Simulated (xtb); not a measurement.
# Run report: CH₈Ge₂S, energy and gradient calculation

System: CH₈Ge₂S, SMILES [GeH3][CH2][S][GeH3].
Method: GFN-FF (xtb 6.7.1).

The geometry comes from this level: GFN2-xTB.

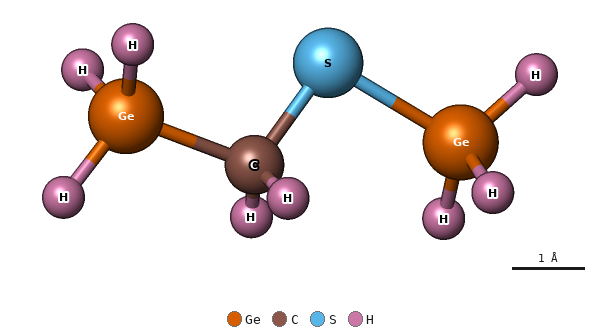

Figure 1. The structure (ball-and-stick view, seen at a tilt). Sticks mark near contacts.

Input (coord):
```
$coord
     -1.149085764601      4.336278949134      0.322935297437  ge
     -0.921770609070      0.654997972057     -0.158207871154  c
      2.327008749864     -0.317568475243      0.560341590474  s
      1.846073451147     -4.372656177033     -0.138705897548  ge
      0.648705184062      5.641569475197     -1.403329517408  h
     -0.513381896277      4.995604394016      2.983140557595  h
     -3.780510495881      5.207461589847     -0.244851813968  h
     -2.208126079364     -0.342777421746      1.104034693790  h
     -1.358240652075      0.128236814817     -2.101280964278  h
      0.982657584805     -4.808030178885     -2.814860446198  h
      4.296613597778     -5.698147875368      0.319042461621  h
     -0.169924173126     -5.424969066792      1.571741909635  h
$end
```

Run on 1 thread of Arm Neoverse V2, 128 GiB of memory available, shared host.

Launched with:
```bash
xtb coord --grad --gfnff --chrg 0 -u 0 > run.log 2> xtb.err
```

The program's output:
```
* xtb version 6.7.1
   ID    Z sym.   atoms
    1   32 ge     1, 4
    2    6 c      2
    3   16 s      3
    4    1 h      5-12

           -------------------------------------------------
          |                Calculation Setup                |
           -------------------------------------------------

          program call               : xtb coord --grad --gfnff --chrg 0 -u 0
          coordinate file            : coord
          omp threads                :                     1

          ==================== Thresholds ====================
          CN  :   150.00000
          rep :   500.00000
          disp:  2500.00000
          HB1 :   250.00000
          HB2 :   450.00000

          Pauling EN used:
          Z : 1  EN :  2.20
          Z : 6  EN :  2.55
          Z :16  EN :  2.58
          Z :32  EN :  2.01
          electric field strengths (au): 0.000

           -------------------------------------------------
          |           Force Field Initialization            |
           -------------------------------------------------

          distances ...
          ----------------------------------------
          generating topology and atomic info file ...
          pair mat ...
          computing topology distances matrix with Floyd-Warshall algo ...
          making topology EEQ charges ...
          #fragments for EEQ constrain: 1
          ----------------------------------------
          generating topology and atomic info file ...
          pair mat ...
          computing topology distances matrix with Floyd-Warshall algo ...
          making topology EEQ charges ...
          #fragments for EEQ constrain: 1
          rings ...
          # BATM   54
          # H in HB   6

  atom   neighbors  erfCN metchar sp-hybrid imet pi  qest     coordinates
    1  ge      4    3.56   0.05         3    0    0   0.137   -1.149086    4.336279    0.322935
    2  c       4    3.48   0.00         3    0    0  -0.046   -0.921771    0.654998   -0.158208
    3  s       2    2.05   0.00         3    0    0  -0.160    2.327009   -0.317568    0.560342
    4  ge      4    3.47   0.02         3    0    0   0.153    1.846073   -4.372656   -0.138706
    5  h       1    0.97   0.01         0    0    0  -0.022    0.648705    5.641569   -1.403330
    6  h       1    0.97   0.01         0    0    0  -0.022   -0.513382    4.995604    2.983141
    7  h       1    0.96   0.01         0    0    0  -0.022   -3.780510    5.207462   -0.244852
    8  h       1    0.97   0.00         0    0    0   0.023   -2.208126   -0.342777    1.104035
    9  h       1    0.97   0.00         0    0    0   0.023   -1.358241    0.128237   -2.101281
   10  h       1    0.96   0.01         0    0    0  -0.021    0.982658   -4.808030   -2.814860
   11  h       1    0.97   0.01         0    0    0  -0.021    4.296614   -5.698148    0.319042
   12  h       1    0.96   0.01         0    0    0  -0.021   -0.169924   -5.424969    1.571742

          #atoms :   12
          #bonds :   11
          #angl  :   19
          #tors  :   16
          #nmol  :   1
          #optfrag :   1
           -------------------------------------------------
          |                   G F N - F F                   |
          |          A general generic force-field          |
          |                  Version 1.0.3                  |
           -------------------------------------------------
          Number of HB bonds (bound hydrogen)     0
          Number of HB bonds (unbound hydrogen)   0
          Number of XB bonds                      0

 E+G (total)                   0 d,  0 h,  0 min,  0.000 sec
 distance/D3 list               ...        0 min,  0.000 sec (  1.017%)
 non bonded repulsion           ...        0 min,  0.000 sec (  7.036%)
 dCN                            ...        0 min,  0.000 sec (  4.063%)
 EEQ energy and q               ...        0 min,  0.000 sec ( 19.116%)
 D3                             ...        0 min,  0.000 sec ( 12.253%)
 EEQ gradient                   ...        0 min,  0.000 sec (  3.231%)
 bonds                          ...        0 min,  0.000 sec ( 10.560%)
 bend and torsion               ...        0 min,  0.000 sec ( 14.915%)
 bonded ATM                     ...        0 min,  0.000 sec (  4.699%)
 HB/XB (incl list setup)        ...        0 min,  0.000 sec ( 14.804%)

         :::::::::::::::::::::::::::::::::::::::::::::::::::::
         ::                     SUMMARY                     ::
         :::::::::::::::::::::::::::::::::::::::::::::::::::::
         :: total energy              -1.041970813005 Eh    ::
         :: gradient norm              0.047188061956 Eh/a0 ::
         ::.................................................::
         :: bond energy               -1.116560923702 Eh    ::
         :: angle energy               0.045571361870 Eh    ::
         :: torsion energy             0.000002141390 Eh    ::
         :: repulsion energy           0.050350991346 Eh    ::
         :: electrostat energy        -0.014933857986 Eh    ::
         :: dispersion energy         -0.006524630426 Eh    ::
         :: HB energy                  0.000000000000 Eh    ::
         :: XB energy                  0.000000000000 Eh    ::
         :: bonded atm energy          0.000124104502 Eh    ::
         :: external energy            0.000000000000 Eh    ::
         :: add. restraining           0.000000000000 Eh    ::
         :: total charge               0.000000000000 e     ::
         :::::::::::::::::::::::::::::::::::::::::::::::::::::

           -------------------------------------------------
          |                Property Printout                |
           -------------------------------------------------

molecular dipole:
                 x           y           z       tot (Debye)
 q only:       -0.339      -0.058      -0.097       0.908

           -------------------------------------------------
          | TOTAL ENERGY               -1.041970813005 Eh   |
          | GRADIENT NORM               0.047188061956 Eh/α |
           -------------------------------------------------
########################################################################
[WARNING] Runtime exception occurred
-1- gfnff_setup: Could not read topology file.
########################################################################

------------------------------------------------------------------------
------------------------------------------------------------------------
 total:
 *  cpu-time:     0 d,  0 h,  0 min,  0.002 sec
 * ratio c/w:     1.000 speedup
 SCF:
 *  cpu-time:     0 d,  0 h,  0 min,  0.000 sec
 * ratio c/w:     0.999 speedup
```

Standard error:
```
normal termination of xtb
```

Summary:

```json
{"quantity": "outcome", "value": "converged"}
{"quantity": "total energy", "value": "−1.041971 hartree"}
{"quantity": "dispersion energy", "value": "−0.006525 hartree"}
{"quantity": "largest force", "value": "1.206 eV/Å"}
{"quantity": "dipole moment", "value": "0.91 D"}
{"quantity": "peak memory", "value": "0.072 GiB"}
```
